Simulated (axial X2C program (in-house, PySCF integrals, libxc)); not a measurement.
RaO: relativistic diatomic calculation

- system: RaO, single determinant with Ω = 0.
- method: HF, two-component X2C with atomic mean-field Coulomb and Gaunt terms, Ra dyall-v3z, O dyall-v3z (cores contracted) (axial X2C program (in-house, PySCF integrals, libxc))

### Input file
```
{"zs": [88, 8], "q": 0, "bas": ["dyall-v3z", "dyall-v3z"], "levels": ["PBE0", "HF", "PBE50", "BHandHLYP"], "cc": false, "r0": 2.3, "npts": 10, "nst": 2, "ntry": 6}
```

The line is the task of a batch: nuclear charges, charge, bases, the levels to run, a first guess of the distance and further settings. This report covers HF with spin-orbit coupling. The log is that of the reference distance 2.025 Å.

Hardware: 1 thread of Arm Neoverse N1, 98 GiB of memory available, shared host.

The run was one of a batch that the task file lists, launched with:
```bash
python <driver script> task.json out
```

### Log
```
two-component X2C + atomic mean field  HF
basis functions 208  fitting functions 1152  grid points 5078
iter        total energy     max residual
   1     -25067.422197055     1.28e+00
   2     -25067.460072443     1.15e-02
   3     -25067.460462371     9.65e-02
   4     -25067.461807128     8.09e-03
   5     -25067.461841048     7.99e-04
   6     -25067.461850841     1.57e-03
   7     -25067.461851665     2.11e-04
   8     -25067.461851843     1.84e-04
   9     -25067.461851854     3.05e-05
  10     -25067.461851856     1.17e-05
  11     -25067.461851856     7.21e-06
  12     -25067.461851856     1.19e-06
converged
one-electron -34461.61102987  Coulomb 9685.78192684  exact exchange -449.57821275  xc functional 0.00000000  nuclear repulsion 183.97074394  atomic mean-field constant -26.02528003
```

### The points of the curve

| R (Å) | E (hartree) | dipole (D; origin at the first atom, positive when the second is positive) | highest filled (eV) | lowest empty (eV) |
| --- | --- | --- | --- | --- |
| 1.762 | −25067.418158 | −6.43 | −7.19 | 0.07 |
| 1.843 | −25067.443605 | −7.46 | −7.27 | −0.01 |
| 1.903 | −25067.454651 | −8.24 | −7.29 | −0.07 |
| 1.964 | −25067.460364 | −8.99 | −7.28 | −0.14 |
| 2.025 | −25067.461852 | −9.73 | −7.24 | −0.20 |
| 2.096 | −25067.459388 | −10.57 | −7.16 | −0.28 |
| 2.167 | −25067.453452 | −11.36 | −7.05 | −0.36 |
| 2.258 | −25067.442067 | −12.32 | −6.83 | −0.46 |
| 2.369 | −25067.424363 | −13.38 | −6.47 | −0.57 |
| 2.531 | −25067.394804 | −14.56 | −6.08 | −0.72 |

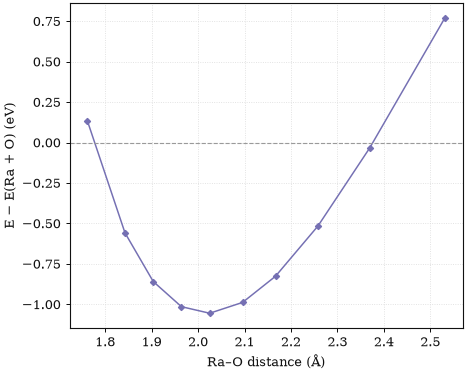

Fig. 1: Energy at 10 bond lengths, for one set of occupations held fixed; the line joins the points. A polynomial of degree 6 through 9 points gives rₑ = 2.019 Å, ωₑ = 677.7 cm⁻¹, ωₑxₑ = 1.5 cm⁻¹ and Bₑ = 0.2768 cm⁻¹. The minimum lies 1.06 eV below Ra + O, each computed as one determinant at the same level.

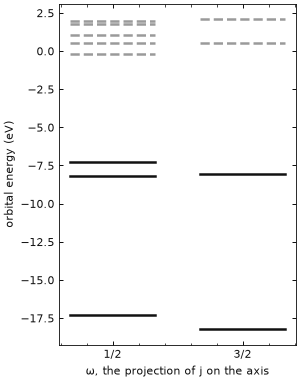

Fig. 2: Orbital energies near the frontier at 2.02 Å, filled (solid) and empty (dashed); the Kramers partners at −ω are degenerate and not drawn. The highest filled spinor (1/2; 65 % O p, 15 % Ra d) lies at −7.24 eV, the lowest empty one (1/2; 74 % Ra s, 24 % Ra p) at −0.20 eV.

### Key numbers

- outcome: converged
- bond length rₑ: 2.019 Å
- ωₑ: 677.7 cm⁻¹
- energy at the minimum: −25067.46187 hartree
- wall time: 12 s
- peak memory: 0.46 GiB

### Notes

Hartree–Fock lacks correlation, so it usually binds too weakly. To bear in mind: at long range the curve rises above Ra + O, so this determinant doesn't dissociate to them.
